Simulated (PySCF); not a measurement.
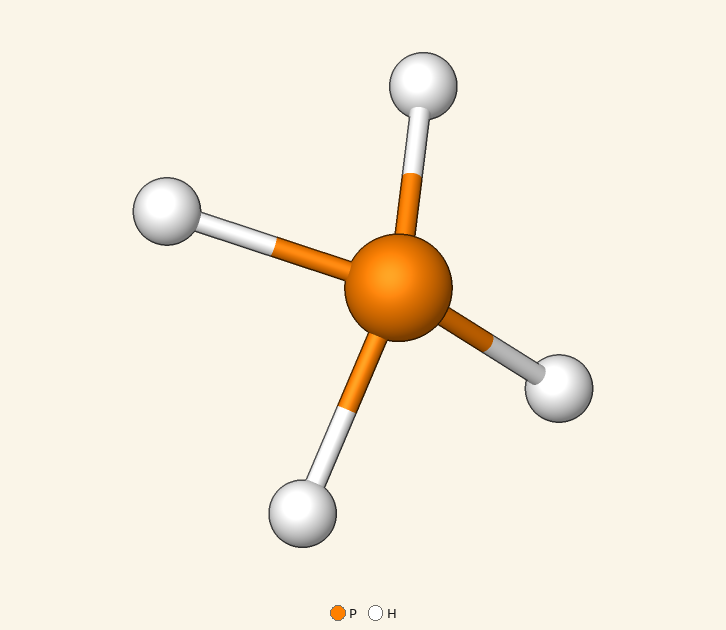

State: charge −1, singlet. Sticks follow a distance rule. Harmonic vibrations computed with RKS-based PBE0, P def2-TZVPD, H def2-TZVPD; non-relativistic; density fitting (PySCF 2.14.0) at a stationary point of the same level.

Question: Is this a minimum or a saddle point?

Answer: A first-order saddle point: one imaginary frequency, 282i cm⁻¹.

Question: List the wavenumbers.

Answer: 9 modes: 282i, 812, 1271, 1271, 1499, 1573, 1801, 1801, 2023 cm⁻¹.

This isn't the lowest structure that the search found: a singlet minimum of C2v symmetry lies 17 kJ/mol lower at the level of the geometry.

Cost: one of the runs behind this, made with PySCF (5 atoms in its input), took 9.4 s (wall time) on 4 threads (processor not recorded).
